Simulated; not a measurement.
# TiAlF2: a trial structure relaxed, part 3 of 4

Aim: relax a trial structure of TiAlF2 and see where it ends.

DFT PBE, scalar-relativistic, plane waves, PAW. The steps go on from the part before.

### 4 Final relaxation

The end of the coarse run is made exact in the group found at a tolerance of 0.06 Å and reduced to its primitive cell.

File input.yaml:

```yaml
crystal:
  lattice:
    - [3.9043099115, 0.0, 0.0]
    - [0.0, 3.9043099115, 0.0]
    - [0.0, 0.0, 5.3941781987]
  atoms:
    - { symbol: Ti, position: [0.0, 0.0, 0.0], spin: 1.07 }
    - { symbol: Al, position: [0.5, 0.5, 0.5] }
    - { symbol: F, position: [0.5, 0.0, 0.0] }
    - { symbol: F, position: [0.0, 0.5, 0.0] }
basis:
  ecutwfc: 420
kpoints:
  mp_grid: { grid: [12, 12, 10] }
hamiltonian:
  xc: pbe
scf:
  occupations: { method: gaussian, width: 0.1 }
output:
  forces: true
  stress: true
  eigenvalues: true
  populations: true
  write_density: true
  write_potential: true
  elf: true
  volumetric_format: npy
magnetization:
  spin_polarized: true
relax:
  adjacent_minimum: "off"
  f_tol: 0.01
  max_steps: 80
  cell: { stress_tol: 0.05 }
```

On the command line:

```bash
$ dft run input.yaml --threads 1 --pin off --max-ram 2560MiB --backend cpu --events-out ev --progress --plain --runs-dir out
```

What it wrote:

```text
Warning: RAYON_NUM_THREADS=1 ignored (pool sized by the plan → 1); use --threads N
Engine: dft, x86_64-unknown-linux-gnu
Pseudopotentials: kind: paw
Pseudopotential: Ti, paw, valence charge 12, recommended cutoff 420 eV (normal), Ti.paw
Pseudopotential: Al, paw, valence charge 3, recommended cutoff 420 eV (normal), Al.paw
Pseudopotential: F, paw, valence charge 7, recommended cutoff 420 eV (normal), F.paw
Functional definition: PBE
  parameter kappa = 0.804
  parameter beta = 0.06672455060314922
  exchange = pbe_x(kappa = kappa, mu = beta*pi^2/3)
  correlation = pbe_c(beta = beta)
Crystal: 4 atoms, lattice volume = 82.227 Å³
Basis set: ecut = 420 eV, 1619 PW (Γ), exchange–correlation on 54×54×80 points (8 copies of the dense FFT grid, shifted against one another)
Bands: 20, of which v1, the nominal top of the filled ones, is band 15 counted from 1 (14 counted from 0)
Symmetry: 16 space group operations
Space group: P4/mmm (ITA 123), of the structure as read, at distance tolerance 4.3e-5 Å
Magnetic group: BNS 123.339 (UNI 999), of the structure as read, at distance tolerance 4.3e-5 Å
k-points: 168 of 1440
Non-local potential: Ti, projectors of the file, l = 0: 3, l = 1: 2, l = 2: 3, l = 3: 1
Non-local potential: Al, projectors of the file, l = 0: 2, l = 1: 2, l = 2: 1
Non-local potential: F, projectors of the file, l = 0: 2, l = 1: 2, l = 2: 1
PAW form: soft (Blöchl's): semilocal exchange-correlation on the pseudo side does not see the compensation charge
PAW one-centre angular grid: Ti, 590 points (default); XC on 64 Gauss nodes
PAW one-centre angular grid: Al, 110 points (default); XC on 64 Gauss nodes
PAW one-centre angular grid: F, 110 points (default); XC on 64 Gauss nodes
Initial density: superposition of atomic densities (chi_scale 0.1, normalization cell, long waves kept (reshape's long-wave potential 0.21 eV rms))
Starting moments: Σ|m| = 1.07 μB on 1 of 4 sites
Initial wavefunctions: pseudopotential atomic-orbital guess
Functional: x = pbe(κ = 0.804, μ = 0.2195149727645171), c = pbe(β = 0.06672455060314922)
SCF iter   1: F=—  HF=-4657.299755 eV  |F-HF|=—  |Δ(HF+E_count)|=         —  Δρ=8.74e-2 (↑8.74e-2 ↓7.39e-2)  dr2=2.11e1  dr2_m=1.07e-1  M=1.136 μB ∫|m|=1.301 μB  β_m=0.30  ethr=3.10e-3  ⟨swp⟩=5.4  Hψ=31491  notcnv=0
Mixer restart at iter 1: flushing history
preconditioner: auto → Kerker (q_TF=auto, 2.293 Å⁻¹)  [metal: Δε(μ)=0.003 eV  Ē_g=5.328 eV  σ=0.100 eV  W_gap=0.01  n_scr=18 (ndim 8)  ℏωp=16.9 eV  f_vac=0.000  D(μ)=2.15/eV (n_scr^D=14)]
spin=Collinear: Kerker preconditioning applied to the charge; magnetization (m = ρ↑ − ρ↓) channel mixes plain (no charge-response kernel on spin).
SCF iter   2: F=—  HF=-4655.071216 eV  |F-HF|=—  |Δ(HF+E_count)|=    2.23e0  Δρ=3.06e-2 (↑3.06e-2 ↓2.02e-2)  dr2=3.23e0  dr2_m=4.60e-2  M=1.206 μB ∫|m|=1.348 μB  β_m=0.37  ethr=3.10e-3  ⟨swp⟩=3.0  Hψ=17214  notcnv=0  defer=195
SCF iter   3: F=—  HF=-4654.635243 eV  |F-HF|=—  |Δ(HF+E_count)|=   4.36e-1  Δρ=1.25e-2 (↑1.25e-2 ↓9.70e-3)  dr2=7.98e-1  dr2_m=1.04e-2  M=1.220 μB ∫|m|=1.378 μB  β_m=0.64  ethr=3.10e-3  ⟨swp⟩=2.8  Hψ=14506  notcnv=0  defer=208
SCF iter   4: F=—  HF=-4654.446381 eV  |F-HF|=—  |Δ(HF+E_count)|=   1.89e-1  Δρ=5.12e-3 (↑5.10e-3 ↓5.12e-3)  dr2=2.84e-1  dr2_m=4.27e-4  M=1.248 μB ∫|m|=1.429 μB  β_m=0.82  ethr=2.75e-3  ⟨swp⟩=2.1  Hψ=11038  notcnv=0  defer=232
SCF iter   5: F=—  HF=-4654.380251 eV  |F-HF|=—  |Δ(HF+E_count)|=         —  Δρ=3.07e-3 (↑3.07e-3 ↓2.58e-3)  dr2=5.74e-2  dr2_m=2.16e-3  M=1.326 μB ∫|m|=1.514 μB  β_m=0.82  ethr=9.80e-4  ⟨swp⟩=2.3  Hψ=9823  notcnv=0  defer=236
Mixer restart at iter 5: flushing history
SCF iter   6: F=—  HF=-4654.381386 eV  |F-HF|=—  |Δ(HF+E_count)|=   1.13e-3  Δρ=3.64e-3 (↑3.64e-3 ↓2.00e-3)  dr2=2.34e-2  dr2_m=3.02e-3  M=1.402 μB ∫|m|=1.574 μB  β_m=0.91  ethr=1.98e-4  ⟨swp⟩=2.0  Hψ=10026  notcnv=0  defer=213
SCF iter   7: F=—  HF=-4654.380785 eV  |F-HF|=—  |Δ(HF+E_count)|=   6.01e-4  Δρ=1.46e-3 (↑1.46e-3 ↓1.25e-3)  dr2=1.11e-2  dr2_m=3.42e-5  M=1.402 μB ∫|m|=1.574 μB  β_m=0.94  ethr=8.09e-5  ⟨swp⟩=2.5  Hψ=12127  notcnv=0  defer=222
SCF iter   8: F=—  HF=-4654.378939 eV  |F-HF|=—  |Δ(HF+E_count)|=   1.85e-3  Δρ=1.35e-3 (↑1.35e-3 ↓3.63e-4)  dr2=2.68e-3  dr2_m=4.01e-4  M=1.422 μB ∫|m|=1.585 μB  β_m=0.97  ethr=3.81e-5  ⟨swp⟩=2.1  Hψ=9618  notcnv=0  defer=222
SCF iter   9: F=—  HF=-4654.379745 eV  |F-HF|=—  |Δ(HF+E_count)|=   8.07e-4  Δρ=6.69e-4 (↑6.69e-4 ↓5.83e-4)  dr2=1.29e-3  dr2_m=3.97e-5  M=1.421 μB ∫|m|=1.584 μB  β_m=0.96  ethr=9.23e-6  ⟨swp⟩=2.2  Hψ=10289  notcnv=0  defer=222
SCF iter  10: F=—  HF=-4654.379584 eV  |F-HF|=—  |Δ(HF+E_count)|=   1.62e-4  Δρ=4.32e-4 (↑4.32e-4 ↓8.83e-5)  dr2=2.47e-4  dr2_m=3.98e-5  M=1.427 μB ∫|m|=1.585 μB  β_m=0.92  ethr=4.45e-6  ⟨swp⟩=2.1  Hψ=10601  notcnv=0  defer=222
SCF iter  11: F=—  HF=-4654.379581 eV  |F-HF|=—  |Δ(HF+E_count)|=   3.19e-6  Δρ=3.79e-5 (↑3.79e-5 ↓3.51e-5)  dr2=2.85e-6  dr2_m=4.43e-7  M=1.431 μB ∫|m|=1.587 μB  β_m=0.96  ethr=8.52e-7  ⟨swp⟩=2.0  Hψ=10722  notcnv=0  defer=218
SCF iter  12: F=—  HF=-4654.379859 eV  |F-HF|=—  |Δ(HF+E_count)|=   2.78e-4  Δρ=3.49e-5 (↑3.49e-5 ↓1.61e-5)  dr2=1.72e-6  dr2_m=2.00e-7  M=1.430 μB ∫|m|=1.586 μB  β_m=0.98  ethr=9.81e-9  ⟨swp⟩=2.0  Hψ=11734  notcnv=0  defer=218
SCF iter  13: F=—  HF=-4654.379859 eV  |F-HF|=—  |Δ(HF+E_count)|=   6.11e-8  Δρ=1.38e-5 (↑1.38e-5 ↓2.31e-6)  dr2=2.45e-7  dr2_m=4.12e-8  M=1.430 μB ∫|m|=1.585 μB  β_m=0.99  ethr=5.92e-9  ⟨swp⟩=2.5  Hψ=9645  notcnv=0  defer=218
SCF iter  14: F=—  HF=-4654.379859 eV  |F-HF|=—  |Δ(HF+E_count)|=   2.61e-9  Δρ=3.14e-6 (↑3.14e-6 ↓6.08e-7)  dr2=1.09e-8  dr2_m=2.22e-9  M=1.430 μB ∫|m|=1.585 μB  β_m=1.00  ethr=8.44e-10  ⟨swp⟩=2.0  Hψ=8304  notcnv=0  defer=218
SCF iter  15: F=-4654.379859 eV  HF=-4654.379859 eV  |F-HF|=3.27e-11  |Δ(HF+E_count)|=   1.45e-9  Δρ=3.17e-7 (↑3.17e-7 ↓1.91e-7)  dr2=1.30e-10  dr2_m=1.46e-11  M=1.430 μB ∫|m|=1.585 μB  ethr=3.77e-11  ⟨swp⟩=6.9  Hψ=38301  notcnv=0
SCF 1 converged in 15 iterations: F = -4654.379859 eV  dr2 = 1.30e-10
relax step   1: F+E_penalty+E_count = -4654.37985863 eV  Δ(F+E_penalty+E_count) = +0.000e0 eV  max|allowed force component| = 1.609e-29 eV/Å  Δτ_max = 0.0000 Å  P = -0.366 GPa  Ω = 82.227 Å³  (15 SCF iters, dr2 threshold 1.00e-7 eV, accepted)
[... 17 lines left out ...]
relax step   2: F+E_penalty+E_count = -4654.38075893 eV  Δ(F+E_penalty+E_count) = -9.003e-4 eV  max|allowed force component| = 1.745e-29 eV/Å  Δτ_max = 0.0000 Å  P = -0.174 GPa  Ω = 81.996 Å³  energy of the carried Pulay correction = +4.029e-4 eV  (8 SCF iters, dr2 threshold 4.00e-7 eV, accepted)
[... 14 lines left out ...]
relax step   3: F+E_penalty+E_count = -4654.38121648 eV  Δ(F+E_penalty+E_count) = -4.575e-4 eV  max|allowed force component| = 9.565e-30 eV/Å  Δτ_max = 0.0000 Å  P = +0.010 GPa  Ω = 81.826 Å³  energy of the carried Pulay correction = +6.929e-4 eV  (9 SCF iters, dr2 threshold 1.69e-7 eV, accepted)
[... 13 lines left out ...]
relax step   4: F+E_penalty+E_count = -4654.38053528 eV  Δ(F+E_penalty+E_count) = +6.812e-4 eV  max|allowed force component| = 7.852e-30 eV/Å  Δτ_max = 0.0000 Å  P = -0.008 GPa  Ω = 81.826 Å³  stress off target by 2.17e-2 GPa  SCF on the basis re-selected at this cell (its energy is not comparable with the rows above)  (8 SCF iters)
basis re-selected at this cell: Δ(F+E_penalty+E_count) = +6.812e-4 eV, ΔP = -0.018 GPa vs the last step (what re-selecting the basis moved, of the pressure what is left beyond the Pulay correction that the steps carried, after the strain that the cell walked since its last selection, with what the two solves' SCF thresholds leave and, on support functions, any second-order correction that the steps lacked; it is no measure of the basis error at this ecutwfc). This SCF's stress stands 2.17e-2 GPa from its target on what of the cell is left free (relax.cell.stress_tol is 5.00e-2 GPa) and its largest allowed force component is 7.85e-30 eV/Å (relax.f_tol is 1.00e-2 eV/Å): within both
SCF converged after 8 iterations
Magnetization: 1.4199 μB (15.2099 up, 13.7901 down)
Absolute magnetization: 1.5746 μB (∫|ρ↑−ρ↓|, with the PAW one-centre terms)
Spin contamination: 0.0613 ħ² per cell (⟨S²⟩ above its minimum at these occupations)
Per-site moments (μB) at R_I (Å): [(0.9073893137770834, 0.8032865433319715), (-0.02333818646182636, 1.372263110841711), (-0.00932038200549554, 0.8032865433319715), (-0.009320382005495748, 0.8032865433319715)]
Free energy (F): -4654.380535 eV
Harris-Foulkes:  -4654.380535 eV  (|F-HF|=3.00e-11)
Internal energy: -4654.363594 eV  (E = F + TS)
E sigma→0 (E₀):  -4654.372065 eV
Entropy (-TS):   -0.016942 eV (-4.235 meV/atom)
Fermi energy:    5.119948 eV
--- Per-component energies (eV) ---
  E_band       = -379.712315
  E_kinetic    = 700.015247
  E_local      = -3641.428321  (includes V_loc(G=0)·N_el)
  E_nonlocal   = 168.683497
  E_hartree    = 1524.249980
  E_xc         = -291.429484
  E_vxc        = -348.187479  (∫ρ·V_xc dr)
  E_paw        = -1916.525389  (= ΣΔE_a)
  E_vpaw       = -307.299272  (= ΣTr[D̂ρ^β])
  E_aug_tail   = 0.004360  (compensation charges beyond the density's cutoff)
  E_ewald      = -1197.933484
  E_smearing   = -0.016942  (= −TS)
  E_closure    = 0.000000  (closes the sum)
  Σ components = -4654.380535   (vs F -4654.380535, Δ=0.00e0)
--- Forces (eV/Å), atoms counted from 1 ---
  atom   1  Ti    -0.00000000     0.00000000     0.00000000
  atom   2  Al     0.00000000     0.00000000     0.00000000
  atom   3  F      0.00000000     0.00000000     0.00000000
  atom   4  F      0.00000000    -0.00000000     0.00000000
  max |Σ_I F_I| component: 1.96e-29 eV/Å
--- Stress (GPa, compression-positive) ---
       -0.021711       0.000000       0.000000
        0.000000      -0.021711       0.000000
        0.000000       0.000000       0.019570
  P = ⅓ Tr σ = -0.0080 GPa (-0.080 kbar)
--- Band table (eV; the first three rows and the last of 336) ---
  k-point 0 ↑: bands = ["-53.4883", "-29.9254", "-29.9254", "-29.5858", "-21.1644", "-20.8784", "-2.7921", "-2.7921", "-2.5408", "-1.7097", "-1.5621", "-1.5621", "-0.4135", "4.6748", "4.6748", "4.7324", "5.3902", "6.1767", "6.5661", "8.5952"]
  k-point 1 ↑: bands = ["-53.4883", "-29.9254", "-29.9254", "-29.5858", "-21.1644", "-20.8783", "-2.7918", "-2.7918", "-2.5806", "-1.7116", "-1.5619", "-1.5619", "-0.3194", "4.6649", "4.6649", "4.7326", "5.2305", "6.1466", "6.5665", "8.6201"]
  k-point 2 ↑: bands = ["-53.4883", "-29.9254", "-29.9254", "-29.5858", "-21.1642", "-20.8783", "-2.7909", "-2.7909", "-2.6747", "-1.7150", "-1.5615", "-1.5615", "-0.0714", "4.6393", "4.6393", "4.7334", "4.8050", "6.1317", "6.5675", "8.6857"]
  k-point 167 ↓: bands = ["-52.2686", "-29.1066", "-29.1066", "-28.0344", "-20.3678", "-20.3678", "-4.2733", "-4.0652", "-3.5988", "-2.3836", "-2.3836", "-0.9992", "2.2539", "5.3468", "5.3468", "6.3696", "7.1563", "7.3696", "7.5099", "7.5099"]
--- Relaxed structure (3 steps of the walk, 3 accepted, 1 SCFs on fresh bases) ---
  F+E_penalty+E_count = -4654.38053528 eV   max|allowed force component| = 7.852e-30 eV/Å   (the final SCF, on the basis selected at the relaxed cell)
  cell:  # Å, volume = 81.8259 Å³
    - [3.8947226343368313, -8.646031654930189e-35, 0.0]
    - [-8.646031654930189e-35, 3.8947226343368313, 0.0]
    - [0.0, 0.0, 5.394332759896787]
  atoms:
    - { symbol: Ti, position: [-1.8064565223573762e-37, -3.913989131774316e-37, 0.0] }
    - { symbol: Al, position: [0.5, 0.5, 0.5] }
    - { symbol: F, position: [0.5, 3.552697827302838e-37, 0.0] }
    - { symbol: F, position: [-2.6374265226417686e-36, 0.5, 0.0] }
--- Löwdin populations: 4 sites ---
  site symbol       q [e]    m [muB]
     0     Ti     10.9336     1.5014
     1     Al      3.1244    -0.0610
     2      F      7.4345    -0.0160
     3      F      7.4345    -0.0160
  spilling = 0.002520 (of n_electrons = 29.000000)
```

Run time: 89 s. Hardware: 1 thread of INTEL XEON PLATINUM 8581C at 2.30GHz (Emerald Rapids), shared host; peak memory 0.73 GiB.

The steps of the relaxation:

| step | energy from step 1 (eV/cell) | largest force component (eV/Å) | pressure (GPa) | volume (Å³) |
| --- | --- | --- | --- | --- |
| 1 | 0.0000 | 0.0000 | -0.37 | 82.23 |
| 2 | -0.0009 | 0.0000 | -0.17 | 82.00 |
| 3 | -0.0014 | 0.0000 | 0.01 | 81.83 |
| 4 | -0.0007 | 0.0000 | -0.01 | 81.83 |

Step 1 is the start. Step 4 repeats the geometry before it on a plane-wave basis chosen anew for that cell, so its energy need not be comparable with the rows above.

|  | before | after | change |
| --- | --- | --- | --- |
| a (Å) | 3.904 | 3.895 | -0.2 % |
| b (Å) | 3.904 | 3.895 | -0.2 % |
| c (Å) | 5.394 | 5.394 | 0.0 % |
| volume (Å³/atom) | 20.56 | 20.46 | -0.5 % |
| shortest distance (Å) | 1.952 | 1.947 | -0.2 % |
| space group (0.01 Å) | P4/mmm | P4/mmm | same |

The run keeps the 16 symmetry operations of the start, so it could not have lowered the symmetry.

By site:

| atom | moment in the atom's sphere (μB) | Löwdin electrons |
| --- | --- | --- |
| Ti1 | 0.91 | 10.93 |
| Al2 | -0.02 | 3.12 |
| F3 | -0.01 | 7.43 |
| F4 | -0.01 | 7.43 |

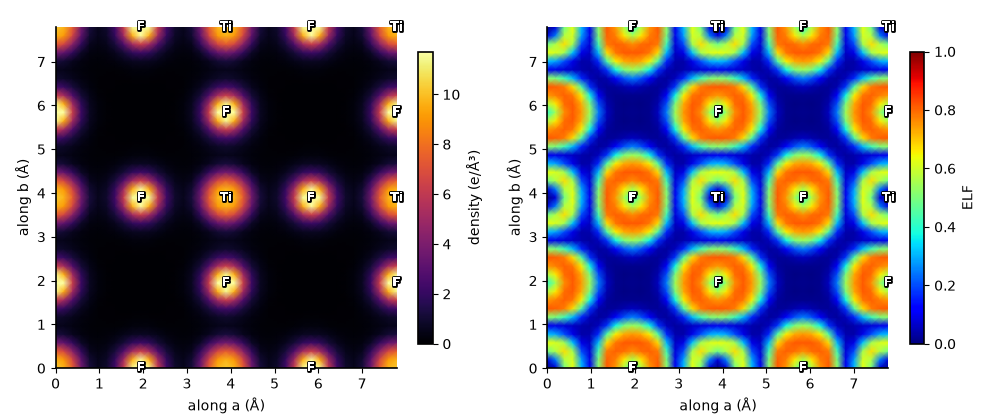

Density (left) and ELF (right) in a lattice plane of the grid's cell (edges 3.89 and 3.89 Å, at 0.000 of the third edge), which holds Ti and F. Only atoms in the plane are labelled; the density scale stops at 11.72 e/Å³. Both are smooth fields of the valence electrons: close to the nuclei they are not physical.

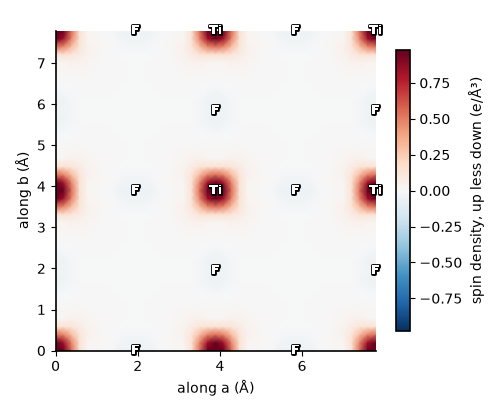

Spin density in a lattice plane of the grid's cell (edges 3.89 and 3.89 Å, at 0.000 of the third edge), which holds Ti and F.

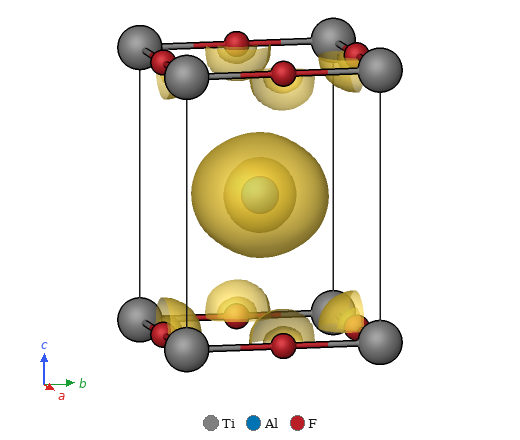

Surface of ELF = 0.76, drawn in one cell.

Outside the cores ELF peaks at 0.92 beside Al, off the lines to its neighbours, 1.0 Å from Al; 0.82 in the shell around F, 0.6 Å from F.

[end of part 3 of 4]
